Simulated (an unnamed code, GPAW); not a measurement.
# Cutoff, mesh and smearing for I/Ta(110)

Aim: the settings at which the work function of I/Ta(110) stops moving.

Program: GPAW 26.7.0 and the unnamed code. Level of theory: unnamed-code plane waves; slab in vacuum with a dipole correction, relaxation; PAW set soft_1, in the first sound run; inputs show where later runs differ. Results are calculated unless marked as measured.

## Step 1: Set-up

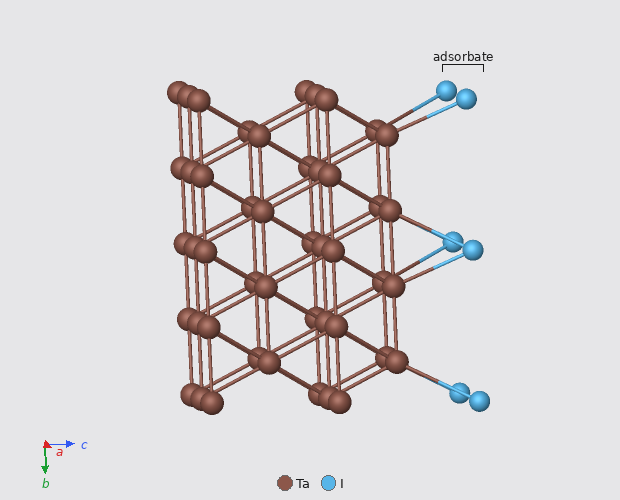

The starting structure, seen from the side, with the c axis across the page (tantalum brown, iodine blue). 1×2×1 cells are drawn. Some periodic images of atoms are drawn too.

The cell holds 17 atoms: 16 Ta and 1 I. Its edges and angles: a = 5.733 Å, b = 5.733 Å, c = 25.812 Å, α = 90.0°, β = 90.0°, γ = 70.5°. Vacuum lies along c.

## Step 2: Relaxation

The atoms are relaxed first, since the surface dipole, and with it the work function, follows the positions of the outer layers. The lowest 8 atoms are held at bulk positions and keep their forces.

Contents of input.yaml:

```yaml
crystal:
  lattice:
    - [4.6810468915, -3.31, 0.0]
    - [4.6810468915, 3.31, 0.0]
    - [0.0, 0.0, 25.812225323]
  atoms:
    - { symbol: Ta, position: [0.0, 0.0, 0.3099306588] }
    - { symbol: Ta, position: [0.25, 0.25, 0.4006056555] }
    - { symbol: Ta, position: [0.0, 0.0, 0.4912806522] }
    - { symbol: Ta, position: [0.25, 0.25, 0.5819556489] }
    - { symbol: Ta, position: [0.0, 0.5, 0.3099306588] }
    - { symbol: Ta, position: [0.25, 0.75, 0.4006056555] }
    - { symbol: Ta, position: [0.0, 0.5, 0.4912806522] }
    - { symbol: Ta, position: [0.25, 0.75, 0.5819556489] }
    - { symbol: Ta, position: [0.5, 0.0, 0.3099306588] }
    - { symbol: Ta, position: [0.75, 0.25, 0.4006056555] }
    - { symbol: Ta, position: [0.5, 0.0, 0.4912806522] }
    - { symbol: Ta, position: [0.75, 0.25, 0.5819556489] }
    - { symbol: Ta, position: [0.5, 0.5, 0.3099306588] }
    - { symbol: Ta, position: [0.75, 0.75, 0.4006056555] }
    - { symbol: Ta, position: [0.5, 0.5, 0.4912806522] }
    - { symbol: Ta, position: [0.75, 0.75, 0.5819556489] }
    - { symbol: I, position: [0.0, 0.0, 0.6900693412] }
kpoints:
  mp_grid: { grid: [6, 6, 1] }
hamiltonian:
  xc: pbe
  pseudopotentials: { kind: paw, paw: { folder: soft_1 } }
scf:
  occupations: { method: fermi_dirac, width: 0.1 }
efield:
  axis: 3
  dipole_correction: true
  ramp_width: 0.05
relax:
  f_tol: 0.02
  max_steps: 60
  constraints: [{ sites: [0, 1, 4, 5, 8, 9, 12, 13] }]
output:
  write_potential: true
  write_density: true
  volumetric_format: npy
```

Launch:

```console
$ dft run input.yaml --threads 4 --pin off --max-ram 8192MiB --backend cpu --events-out ev --progress --plain --runs-dir out
```

Numbers of over 12 decimals in the logs are rounded to 6 here.

The log of the run:

```text
Engine: dft, aarch64-unknown-linux-gnu
Pseudopotentials: kind: paw
Pseudopotential: Ta, paw, valence charge 13, recommended cutoff 420 eV (normal), soft_1/Ta.paw
Pseudopotential: I, paw, valence charge 17, recommended cutoff 420 eV (normal), soft_1/I.paw
Functional definition: PBE
  parameter kappa = 0.804
  parameter beta = 0.066725
  exchange = pbe_x(kappa = kappa, mu = beta*pi^2/3)
  correlation = pbe_c(beta = beta)
Crystal: 17 atoms, lattice volume = 799.883 Å³
Basis set: ecut = 420 eV, 15663 PW (Γ), exchange–correlation on 80×80×360 points (8 copies of the dense FFT grid, shifted against one another)
Bands: 135, of which v1, the nominal top of the filled ones, is band 113 counted from 1 (112 counted from 0)
Symmetry: 4 space group operations
Space group: Cmm2 (ITA 35), of the structure as read, at distance tolerance 9.3e-5 Å
k-points: 13 of 36
Non-local potential: Ta, projectors of the file, l = 0: 3, l = 1: 2, l = 2: 2, l = 3: 1
Non-local potential: I, projectors of the file, l = 0: 2, l = 1: 2, l = 2: 2, l = 3: 1
PAW form: soft (Blöchl's): semilocal exchange-correlation on the pseudo side does not see the compensation charge
PAW one-centre angular grid: Ta, 590 points (default); XC on 64 Gauss nodes
PAW one-centre angular grid: I, 590 points (default); XC on 64 Gauss nodes
Initial density: superposition of atomic densities (neutral atoms: chi_scale 0, normalization atom)
Initial wavefunctions: pseudopotential atomic-orbital guess
Functional: x = pbe(κ = 0.804, μ = 0.219515), c = pbe(β = 0.066725)
SCF iter   1: F=—  HF=-166449.154351 eV  |F-HF|=—  |Δ(HF+E_count)|=         —  Δρ=3.97e-2  dr2=1.85e2  ethr=3.10e-3  p=0.000 e·Å  D=1.76e-7 V/Å  ΔV_dip=-0.00 eV  dr2_dipole=9.03e-1  V_vac-E_F(+/−)=7.30/7.30 eV  ⟨swp⟩=8.6  Hψ=8293  notcnv=0
efield: sawtooth ramp at fractional position 0.9750 (placed from the atoms, in the widest stretch of the axis that holds none; the zero of the levels goes with the place), width 0.0500; the density the first Hamiltonian is built on has a dipole p = 0.000 e·Å; the dipole correction subtracts the counter field D = 1.76e-7 V/Å, which shifts the + side's vacuum level by -0.00 eV against the − side's; the planar-averaged density in the ramp window peaks in size at 3.3e-6 e/Å³
preconditioner: auto → LDOS  [metal: Δε(μ)=0.003 eV  Ē_g=4.371 eV  σ=0.100 eV  W_gap=0.01  n_scr=126 (ndim 8)  ℏωp=12.2 eV  f_vac=0.515  D(μ)=14.95/eV (n_scr^D=80)  β→1.0]
SCF iter   2: F=—  HF=-166440.706111 eV  |F-HF|=—  |Δ(HF+E_count)|=    8.45e0  Δρ=2.82e-2  dr2=8.68e1  ethr=3.10e-3  p=0.002 e·Å  D=3.48e-4 V/Å  ΔV_dip=-0.01 eV  dr2_dipole=2.28e-1  V_vac-E_F(+/−)=4.14/4.15 eV  ⟨swp⟩=7.4  Hψ=5134  notcnv=0  defer=4
SCF iter   3: F=—  HF=-166437.700172 eV  |F-HF|=—  |Δ(HF+E_count)|=    3.01e0  Δρ=5.61e-3  dr2=2.45e0  ethr=3.10e-3  p=0.050 e·Å  D=1.13e-2 V/Å  ΔV_dip=-0.29 eV  dr2_dipole=1.21e-1  V_vac-E_F(+/−)=4.96/5.25 eV  ⟨swp⟩=5.5  Hψ=4135  notcnv=0  defer=6
SCF iter   4: F=—  HF=-166437.611677 eV  |F-HF|=—  |Δ(HF+E_count)|=   8.85e-2  Δρ=1.80e-3  dr2=5.74e-2  ethr=1.09e-3  p=0.042 e·Å  D=9.48e-3 V/Å  ΔV_dip=-0.24 eV  dr2_dipole=6.47e-4  V_vac-E_F(+/−)=4.69/4.93 eV  ⟨swp⟩=2.5  Hψ=2261  notcnv=0  defer=6
SCF iter   5: F=—  HF=-166437.607879 eV  |F-HF|=—  |Δ(HF+E_count)|=   3.80e-3  Δρ=9.12e-4  dr2=3.76e-2  ethr=2.55e-5  p=0.044 e·Å  D=9.90e-3 V/Å  ΔV_dip=-0.26 eV  dr2_dipole=1.55e-5  V_vac-E_F(+/−)=4.56/4.82 eV  ⟨swp⟩=2.2  Hψ=3157  notcnv=0  defer=7
SCF iter   6: F=—  HF=-166437.606615 eV  |F-HF|=—  |Δ(HF+E_count)|=   1.26e-3  Δρ=3.52e-4  dr2=4.47e-3  ethr=1.67e-5  p=0.039 e·Å  D=8.90e-3 V/Å  ΔV_dip=-0.23 eV  dr2_dipole=4.82e-5  V_vac-E_F(+/−)=4.57/4.80 eV  ⟨swp⟩=2.0  Hψ=2931  notcnv=0  defer=7
SCF iter   7: F=—  HF=-166437.606143 eV  |F-HF|=—  |Δ(HF+E_count)|=   4.72e-4  Δρ=1.14e-4  dr2=1.12e-4  ethr=1.99e-6  p=0.040 e·Å  D=8.95e-3 V/Å  ΔV_dip=-0.23 eV  dr2_dipole=2.18e-6  V_vac-E_F(+/−)=4.56/4.79 eV  ⟨swp⟩=2.1  Hψ=3071  notcnv=0  defer=7
SCF iter   8: F=—  HF=-166437.606203 eV  |F-HF|=—  |Δ(HF+E_count)|=   6.07e-5  Δρ=3.84e-5  dr2=2.52e-5  ethr=4.97e-8  p=0.038 e·Å  D=8.49e-3 V/Å  ΔV_dip=-0.22 eV  dr2_dipole=3.07e-6  V_vac-E_F(+/−)=4.57/4.78 eV  ⟨swp⟩=3.0  Hψ=3668  notcnv=0  defer=7
SCF iter   9: F=-166437.606206 eV  HF=-166437.606210 eV  |F-HF|=3.92e-6  |Δ(HF+E_count)|=   6.39e-6  Δρ=1.42e-5  dr2=6.92e-6  ethr=4.44e-9  p=0.037 e·Å  D=8.47e-3 V/Å  ΔV_dip=-0.22 eV  dr2_dipole=2.36e-7  V_vac-E_F(+/−)=4.56/4.78 eV  ⟨swp⟩=13.3  Hψ=17809  notcnv=0
SCF 1 converged in 9 iterations: F = -166437.606206 eV  dr2 = 6.92e-6
  greatest PAW one-centre occupation: 0.999 electrons in one spin orbital (limit 2), on the Ta atom at site 13 (counted from 0), in its partial waves of l = 0
relax step   1: F+E_penalty+E_count = -166437.60620597 eV  Δ(F+E_penalty+E_count) = +0.000e0 eV  max|allowed force component| = 1.617e0 eV/Å  Δτ_max = 0.0000 Å  (9 SCF iters, dr2 threshold 1.00e-5 eV, accepted)
Initial density: handed on by an earlier stage of this run
Initial wavefunctions: those handed on with the density
iter 1 solved again at ethr=5.11e-4 eV; its pass at ethr=3.10e-3 eV (dr2=1.15e0 eV) is discarded
SCF iter   1: F=—  HF=-166438.124188 eV  |F-HF|=—  |Δ(HF+E_count)|=         —  Δρ=5.53e-3  dr2=1.47e0  ethr=5.11e-4  p=0.037 e·Å  D=8.47e-3 V/Å  ΔV_dip=-0.22 eV  dr2_dipole=1.32e-1  V_vac-E_F(+/−)=4.57/4.79 eV  ⟨swp⟩=1.6  Hψ=5585  notcnv=0  defer=10
efield: sawtooth ramp at fractional position 0.9750 (handed on by an earlier solve), width 0.0500; the density the first Hamiltonian is built on has a dipole p = 0.037 e·Å; the dipole correction subtracts the counter field D = 8.47e-3 V/Å, which shifts the + side's vacuum level by -0.22 eV against the − side's; the planar-averaged density in the ramp window peaks in size at 1.3e-6 e/Å³
eigensolver tolerance schedule calibrated: the retry pair's looser diagonalisation under-reported the residual by θ = 0.22 (0.28/decade); ethr = c·dr2/N_el runs at the constant in force after the calibration composes with the one it found (an armed cap, an earlier calibration), c = 1.3e-2
preconditioner: auto → LDOS  [metal: Δε(μ)=0.015 eV  Ē_g=4.028 eV  σ=0.100 eV  W_gap=0.04  n_scr=126 (ndim 8)  ℏωp=12.2 eV  f_vac=0.522  D(μ)=22.59/eV (n_scr^D=142)  β→1.0]
SCF iter   2: F=—  HF=-166438.034817 eV  |F-HF|=—  |Δ(HF+E_count)|=   8.94e-2  Δρ=3.03e-3  dr2=1.79e-1  ethr=8.59e-5  p=0.119 e·Å  D=2.69e-2 V/Å  ΔV_dip=-0.69 eV  dr2_dipole=1.36e-2  V_vac-E_F(+/−)=4.09/4.79 eV  ⟨swp⟩=3.7  Hψ=4015  notcnv=0  defer=10
[...]
relax step   4: F+E_penalty+E_count = -166438.32793325 eV  Δ(F+E_penalty+E_count) = -9.384e-2 eV  max|allowed force component| = 8.411e-2 eV/Å  Δτ_max = 0.1949 Å  (5 SCF iters, dr2 threshold 1.00e-4 eV, accepted)
[...]
relax step   5: F+E_penalty+E_count = -166438.33162401 eV  Δ(F+E_penalty+E_count) = -3.691e-3 eV  max|allowed force component| = 4.543e-2 eV/Å  Δτ_max = 0.0516 Å  (7 SCF iters, dr2 threshold 4.42e-7 eV, accepted)
SCF iter   1: F=—  HF=-166438.336722 eV  |F-HF|=—  |Δ(HF+E_count)|=         —  Δρ=9.89e-4  dr2=7.53e-2  ethr=3.61e-4  p=0.163 e·Å  D=3.69e-2 V/Å  ΔV_dip=-0.95 eV  dr2_dipole=7.42e-3  V_vac-E_F(+/−)=3.85/4.80 eV  ⟨swp⟩=2.5  Hψ=2553  notcnv=0  defer=8
efield: sawtooth ramp at fractional position 0.9750 (handed on by an earlier solve), width 0.0500; the density the first Hamiltonian is built on has a dipole p = 0.163 e·Å; the dipole correction subtracts the counter field D = 3.69e-2 V/Å, which shifts the + side's vacuum level by -0.95 eV against the − side's; the planar-averaged density in the ramp window peaks in size at 3.0e-6 e/Å³
preconditioner: auto → LDOS  [metal: Δε(μ)=0.021 eV  Ē_g=4.160 eV  σ=0.100 eV  W_gap=0.05  n_scr=126 (ndim 8)  ℏωp=12.2 eV  f_vac=0.530  D(μ)=21.56/eV (n_scr^D=126)  β→1.0]
SCF iter   2: F=—  HF=-166438.334139 eV  |F-HF|=—  |Δ(HF+E_count)|=   2.58e-3  Δρ=2.65e-4  dr2=2.42e-3  ethr=3.35e-5  p=0.164 e·Å  D=3.70e-2 V/Å  ΔV_dip=-0.96 eV  dr2_dipole=4.53e-4  V_vac-E_F(+/−)=3.85/4.80 eV  ⟨swp⟩=1.1  Hψ=2029  notcnv=0  defer=7
SCF iter   3: F=—  HF=-166438.334065 eV  |F-HF|=—  |Δ(HF+E_count)|=   7.41e-5  Δρ=1.53e-4  dr2=6.31e-4  ethr=1.08e-6  p=0.162 e·Å  D=3.67e-2 V/Å  ΔV_dip=-0.95 eV  dr2_dipole=5.11e-6  V_vac-E_F(+/−)=3.85/4.80 eV  ⟨swp⟩=2.8  Hψ=3189  notcnv=0  defer=7
SCF iter   4: F=—  HF=-166438.333983 eV  |F-HF|=—  |Δ(HF+E_count)|=   8.23e-5  Δρ=3.05e-5  dr2=1.68e-5  ethr=2.81e-7  p=0.163 e·Å  D=3.69e-2 V/Å  ΔV_dip=-0.95 eV  dr2_dipole=7.52e-8  V_vac-E_F(+/−)=3.85/4.80 eV  ⟨swp⟩=2.0  Hψ=3012  notcnv=0  defer=7
SCF iter   5: F=—  HF=-166438.333521 eV  |F-HF|=—  |Δ(HF+E_count)|=   4.62e-4  Δρ=8.74e-6  dr2=8.75e-7  ethr=7.48e-9  p=0.163 e·Å  D=3.68e-2 V/Å  ΔV_dip=-0.95 eV  dr2_dipole=3.88e-10  V_vac-E_F(+/−)=3.85/4.80 eV  ⟨swp⟩=3.0  Hψ=3481  notcnv=0  defer=7
SCF iter   6: F=—  HF=-166438.333522 eV  |F-HF|=—  |Δ(HF+E_count)|=   1.09e-6  Δρ=3.20e-6  dr2=1.29e-7  ethr=4.44e-11  p=0.163 e·Å  D=3.68e-2 V/Å  ΔV_dip=-0.95 eV  dr2_dipole=1.15e-9  V_vac-E_F(+/−)=3.85/4.80 eV  ⟨swp⟩=12.2  Hψ=14875  notcnv=0
SCF iter   7: F=-166438.333522 eV  HF=-166438.333522 eV  |F-HF|=9.34e-9  |Δ(HF+E_count)|=   1.47e-7  Δρ=9.81e-7  dr2=2.14e-8  ethr=4.44e-11  p=0.163 e·Å  D=3.68e-2 V/Å  ΔV_dip=-0.95 eV  dr2_dipole=5.94e-9  V_vac-E_F(+/−)=3.85/4.80 eV  ⟨swp⟩=11.0  Hψ=13336  notcnv=0
SCF 6 converged in 7 iterations: F = -166438.333522 eV  dr2 = 2.14e-8
relax step   6: F+E_penalty+E_count = -166438.33352176 eV  Δ(F+E_penalty+E_count) = -1.898e-3 eV  max|allowed force component| = 8.578e-3 eV/Å  Δτ_max = 0.0177 Å  (7 SCF iters, accepted)
NSCF: frozen V_eff on 13 k-points
the band table was solved once a step of the walk had ended and its energy, with any forces and stress, was formed, with the checks that follow a solve (8714 applications of the Hamiltonian). They found nothing against the state; the energy, forces and stress were not computed again (output.eigenvalues in the input reference)
WARN: The output density's exchange-correlation potential varies sharply where the density is thin. Do not read a vacuum level from v_tot or v_xc, or from such a field of the output density. On a cell that repeats whose density bears no net charge and no dipole along the vacuum's axis use v_es (v_loc + v_h of the components); under efield.dipole_correction with no amplitude use v_es + v_field, which holds any externa [...]
SCF converged after 7 iterations
Free energy (F): -166438.333522 eV
Harris-Foulkes:  -166438.333522 eV  (|F-HF|=9.34e-9)
Internal energy: -166437.631295 eV  (E = F + TS)
E sigma→0 (E₀):  -166437.982409 eV
Entropy (-TS):   -0.702226 eV (-41.307 meV/atom)
Fermi energy:    4.662439 eV
Dipole field:    D = 0.036886 V/Å  (p = 0.163054 e·Å, saw-weighted, corrected)
Work function:   Φ+ = 3.8481 eV   Φ− = 4.8002 eV
Levels:          The Fermi level and band energies are counted from a zero that moves with the ramp; work functions are not
--- Per-component energies (eV) ---
  E_band       = -5027.029112
  E_kinetic    = 6435.794170
  E_local      = -244978.866837  (includes V_loc(G=0)·N_el)
  E_nonlocal   = -61.503522
  E_hartree    = 119688.153484
  E_xc         = -5235.224628
  E_vxc        = -3832.284422  (∫ρ·V_xc dr)
  E_paw        = -137655.879880  (= ΣΔE_a)
  E_vpaw       = -1974.575661  (= ΣTr[D̂ρ^β])
  E_aug_tail   = -0.000995  (compensation charges beyond the density's cutoff)
  E_efield     = 0.003007  (sawtooth field / dipole correction)
  E_vefield    = 8.138087  (∫n·V_field dr)
  E_ewald      = 95369.893907
  E_smearing   = -0.702226  (= −TS)
  E_closure    = -0.000000  (closes the sum)
  Σ components = -166438.333522   (vs F -166438.333522, Δ=0.00e0)
--- Forces (eV/Å), atoms counted from 1 ---
  atom   1  Ta     0.00000000     0.00000000     0.43268485
  atom   2  Ta     0.00610740     0.00000000    -0.32593310
  atom   3  Ta     0.00000000     0.00000000    -0.00122988
  atom   4  Ta     0.00605715     0.00000000     0.00084208
  atom   5  Ta     0.00000000     0.00000000     0.37831178
  atom   6  Ta     0.00000000     0.07929314    -0.44371029
  atom   7  Ta     0.00000000     0.00000000    -0.00788372
  atom   8  Ta     0.00000000     0.00400536     0.00521603
  atom   9  Ta     0.00000000     0.00000000     0.37831178
  atom  10  Ta     0.00000000    -0.07929314    -0.44371029
  atom  11  Ta     0.00000000     0.00000000    -0.00788372
  atom  12  Ta     0.00000000    -0.00400536     0.00521603
  atom  13  Ta     0.00000000     0.00000000     0.36126622
  atom  14  Ta    -0.00610740     0.00000000    -0.32593310
  atom  15  Ta     0.00000000     0.00000000     0.00209608
  atom  16  Ta    -0.00605715     0.00000000     0.00084208
  atom  17  I      0.00000000     0.00000000    -0.00857773
  max |Σ_I F_I| component: 7.49e-5 eV/Å
--- Band table (eV; the first three rows and the last of 13) ---
  k-point 0: bands = [... 109 lower, 4.8500, 4.8698, 5.0621, 5.0999, 5.1881, 5.7096, 5.7456, 5.8107, ... 18 higher]
  k-point 1: bands = [... 109 lower, 4.6359, 4.7088, 4.8880, 4.9836, 5.2400, 5.3369, 5.4473, 5.4877, ... 18 higher]
  k-point 2: bands = [... 109 lower, 4.3662, 4.4190, 4.4762, 4.5857, 4.6069, 4.6743, 4.7915, 4.8379, ... 18 higher]
  k-point 12: bands = [... 109 lower, 4.4968, 4.7635, 4.7818, 4.8142, 4.8151, 4.9863, 4.9997, 5.0429, ... 18 higher]
--- Relaxed structure (6 steps of the walk, 6 accepted, 0 SCFs on fresh bases) ---
  F+E_penalty+E_count = -166438.33352176 eV   max|allowed force component| = 8.578e-3 eV/Å
  atoms:
    - { symbol: Ta, position: [0.0, 0.0, 0.3099306588] }
    - { symbol: Ta, position: [0.25, 0.25, 0.400606] }
    - { symbol: Ta, position: [0.0, 0.0, 0.492947] }
    - { symbol: Ta, position: [0.249484, 0.249484, 0.578907] }
    - { symbol: Ta, position: [0.0, 0.5, 0.3099306588] }
    - { symbol: Ta, position: [0.250000, 0.75, 0.400606] }
    - { symbol: Ta, position: [0.0, 0.5, 0.491403] }
    - { symbol: Ta, position: [0.273394, 0.726606, 0.580484] }
    - { symbol: Ta, position: [0.5, 0.0, 0.3099306588] }
    - { symbol: Ta, position: [0.75, 0.250000, 0.400606] }
    - { symbol: Ta, position: [0.5, 0.0, 0.491403] }
    - { symbol: Ta, position: [0.726606, 0.273394, 0.580484] }
    - { symbol: Ta, position: [0.5, 0.5, 0.3099306588] }
    - { symbol: Ta, position: [0.75, 0.75, 0.400606] }
    - { symbol: Ta, position: [0.5, 0.5, 0.489006] }
    - { symbol: Ta, position: [0.750516, 0.750516, 0.578907] }
    - { symbol: I, position: [0.0, 0.0, 0.666181] }
```

Elapsed: 4.6 min, on 4 threads of Arm Neoverse V1, shared host; peak memory 2.6 GiB; 18 min of CPU time.

Step by step:

```
step  energy less that of the first step (eV)  largest force component (eV/Å)
   1                                   0.0000                          1.6172
   2                                  -0.3975                          1.3764
   3                                  -0.6279                          0.6820
   4                                  -0.7217                          0.0841
   5                                  -0.7254                          0.0454
   6                                  -0.7273                          0.0086
```

Forces are held to the 4 operations that the run works with; a distortion that breaks them can't arise in this run.

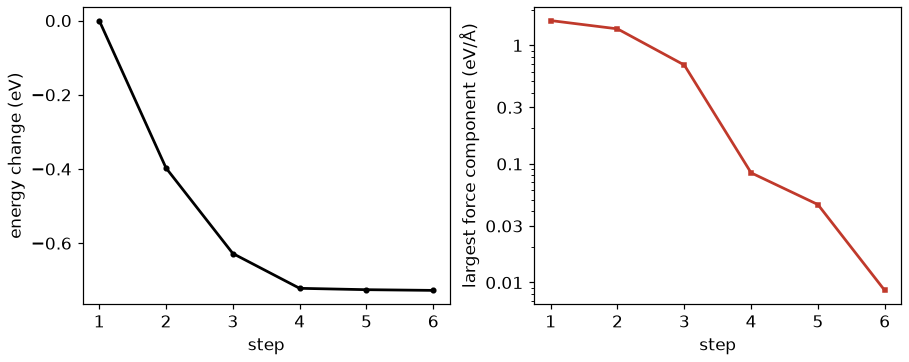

Energy and largest force along the relaxation.

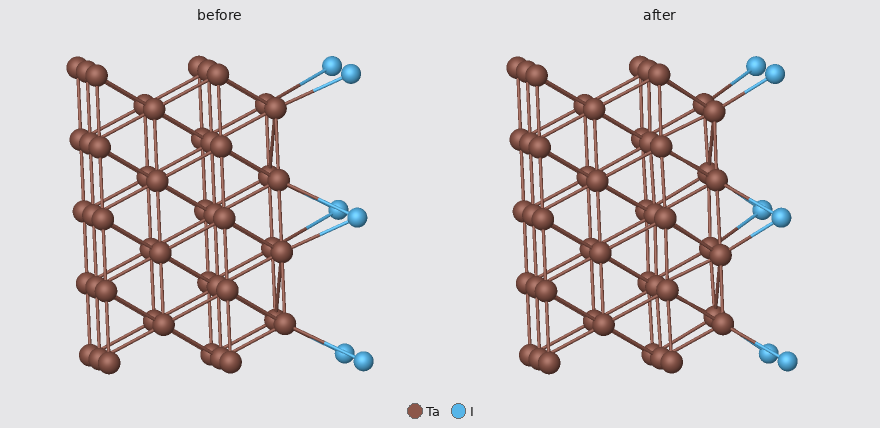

The structure before and after the relaxation, drawn at the same scale.

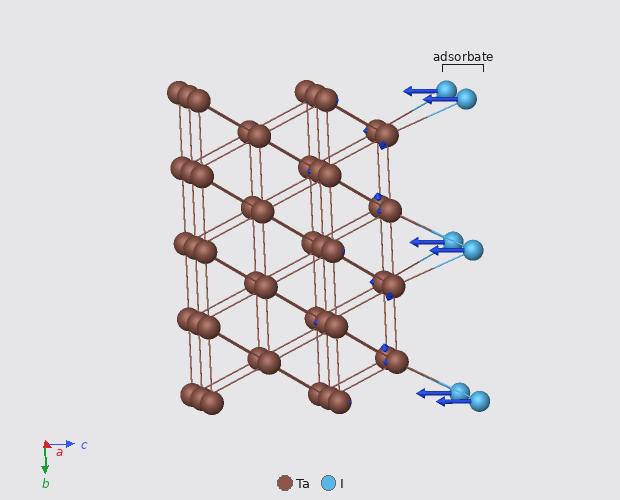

Displacements in the relaxation, exaggerated; the longest in the cell stands for 0.62 Å. 1×2×1 cells are drawn. Some periodic images of atoms are drawn too.

The atoms that moved most (Å):

```
atom      dx      dy      dz  length
 I17   0.000   0.000  -0.617   0.617
 Ta8   0.000  -0.155  -0.038   0.159
Ta12   0.000   0.155  -0.038   0.159
Ta16   0.005   0.000  -0.079   0.079
 Ta4  -0.005   0.000  -0.079   0.079
Ta15   0.000   0.000  -0.059   0.059
 Ta3   0.000   0.000   0.043   0.043
```

This step gave:

```yaml
free_energy: -166438.3335 eV
smearing_term_ts: 0.7022 eV
symmetry_operations: 4
upper_work_function: 3.848 eV
lower_work_function: 4.800 eV
dipole_along_the_normal: 0.1631 e·Å
dipole_field: 0.03689 V/Å
vacuum_level_above: 8.511 eV
vacuum_level_below: 9.463 eV
```

[end of part 1 of 3]

[Logs are printed without paths, hosts, clocks, repeated set-up lines and the standing remarks that a program may print on its own settings, such as how far it seeks lower states.]

[Hosts, paths, dates, database ids (printed as entryN), source tags and the programs' standing remarks are cut or masked in the printed files.]
